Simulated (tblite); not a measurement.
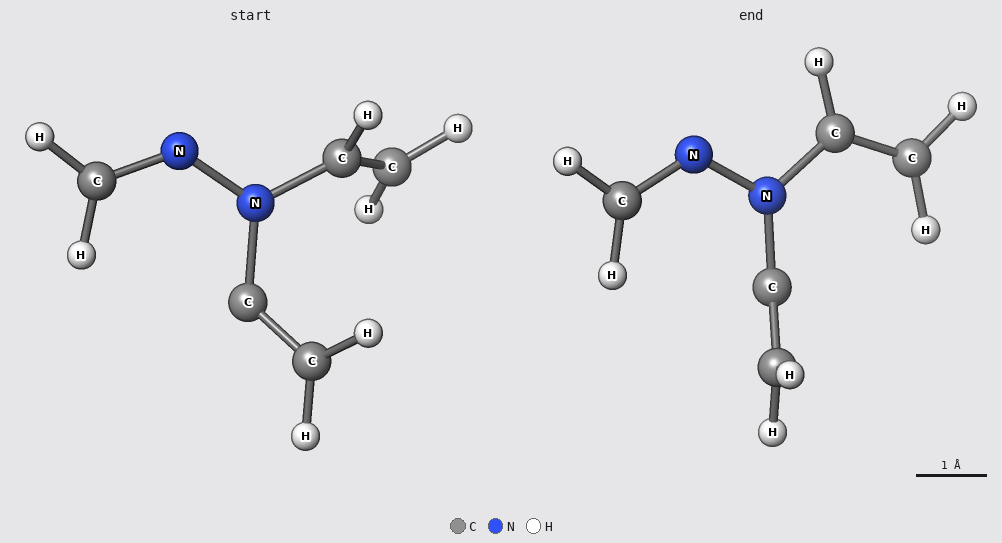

The structure of C₅H₇N₂ (multiplicity 2) before (left) and after (right) a relaxation, at one scale.

Style: ball-and-stick. Shown at a tilt.

These are results of GFN2-xTB geometry optimisation, gas phase in tblite, not measurements. 

Describe what moved and what it gained.

The atom that moves furthest after the best rigid fit is an H atom (1.39 Å). Largest moves by element: H 1.39 Å, C 0.51 Å, N 0.22 Å. Near-neighbour distances that change, for instance: C–N 1.448 → 1.345 Å, N–N 1.395 → 1.347 Å, C–C 1.328 → 1.302 Å, C–H 1.103 → 1.080 Å. Bond angles that change, for instance: C–C–N 120.3° → 138.9°, H–C–H 121.9° → 115.0°, N–C–H 123.1° → 116.4°. Among other motions, groups turn about C–N by about 70°, C–N by about 50°. The energy falls by 0.815 eV in 112 geometry steps. The run took 0.56 s on 1 thread of Arm Neoverse V1, on a shared host.
